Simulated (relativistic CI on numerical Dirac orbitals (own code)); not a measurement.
## Relativistic CI calculation for Ag²⁺

- system: Ag²⁺.
- method: Dirac-Coulomb-Breit CI, KLI orbitals optimised for each configuration, model QED (radiative potential, 1s self-energy scaled to tabulated hydrogen-like ionisation energies), valence Slater integrals scaled by 0.8, one configuration in a parametric crystal field (relativistic CI on numerical Dirac orbitals, in-house)

Input:
```
atom Ag  Z=47  charge=2  electrons=45
nucleus A=107  rms_radius_fm=4.5454
hamiltonian dirac-coulomb  breit=on  qed=on  c_scale=1
orbitals kli  potential=per-configuration
slater_scale 0.8
correlation none
mixing on
configurations
  [Kr] 4d9
end
crystal_field D4h 10Dq=34550 Ds=1530 Dt=850
```

The program writes its results to a structured record and prints no log; tables and figures of this report are taken from that record.

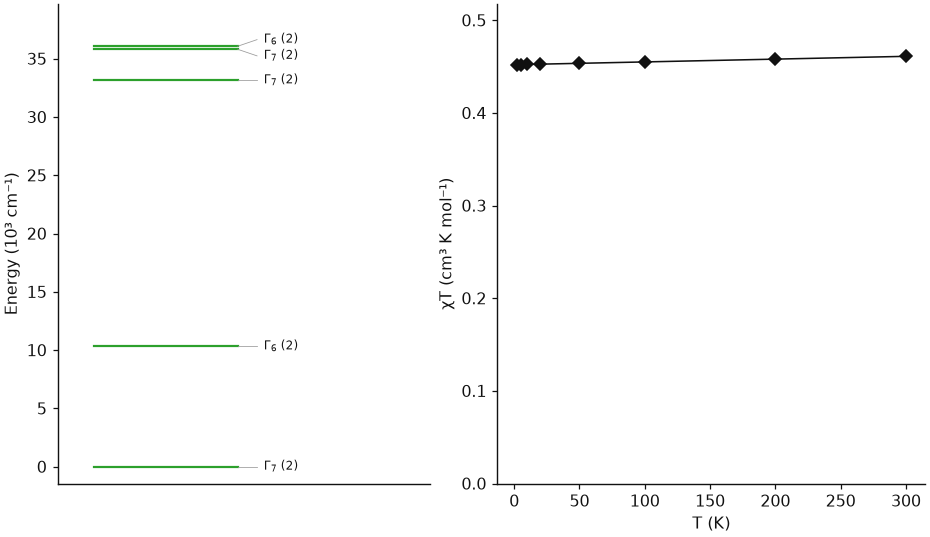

Figure 1. Ag²⁺ (4d⁹) in a field of D4h symmetry with 10Dq = 34,550, Ds = 1,530, Dt = 850 cm⁻¹. Labels give the double-group representation and, in brackets, the degeneracy; the lowest 5 of 5 levels are drawn. One open-shell configuration in a parametric field without covalency; powder susceptibility by Van Vleck's formula. The ground level is Γ₇, a Kramers doublet, with total spin S = 0.50 (from expectation values); its principal g values, for an effective spin of 1/2, are 2.09, 2.09 and 2.39. The next level lies at 10,300 cm⁻¹ (Γ₆). The field lowers the ground state by 21,300 cm⁻¹ against the free ion. χT is 0.452 cm³ K mol⁻¹ at 2 K, 0.454 at 50 K and 0.461 at 300 K, an effective moment of 1.92 μB at room temperature.

Results in brief:

- outcome: converged
- levels computed: 5
- hardware: 1 CPU thread, shared host

Remarks:

Limits: the configuration is the one typed, which at low charge need not be the free ion's ground configuration.
